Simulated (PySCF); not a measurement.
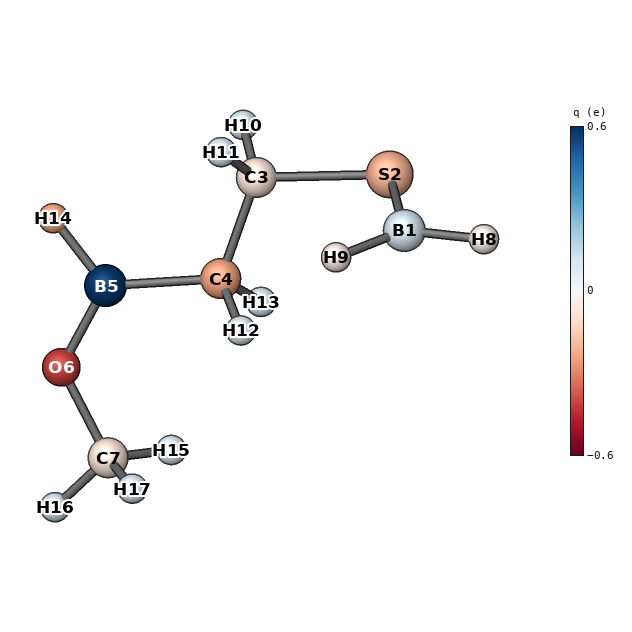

Atoms are coloured by their ESP-fitted charges. The computed structure is the end point of a GFN2-xTB optimisation. No frequency run is at hand to confirm it as a minimum. Level of theory: PBE0/pcSseg-1, gas phase (PySCF 2.14.0).

Which atom carries the highest charge (most positive or least negative)?

Answer. B5 (0.58 e).

And the lowest?

Answer. O6 (−0.41 e).

List the ESP-fitted charges.

| atom | value (e) |
| --- | --- |
| B1 | 0.11 |
| S2 | −0.21 |
| C3 | −0.07 |
| C4 | −0.24 |
| B5 | 0.58 |
| O6 | −0.41 |
| C7 | −0.08 |
| H8 | −0.04 |
| H9 | −0.05 |
| H10 | 0.10 |
| H11 | 0.09 |
| H12 | 0.08 |
| H13 | 0.09 |
| H14 | −0.22 |
| H15 | 0.07 |
| H16 | 0.12 |
| H17 | 0.08 |

The geometry is semi-empirical. Around B such bond lengths and angles can be off by a tenth of an ångström or more and by several degrees, and values that hang on the shape move with them.

Timing: the PBE0/pcSseg-1 NMR shielding run behind this (17 atoms in its input) took 12 s (wall time) on one thread of AMD EPYC 9R45, with a peak memory of 0.74 GiB. The host was shared with other jobs.
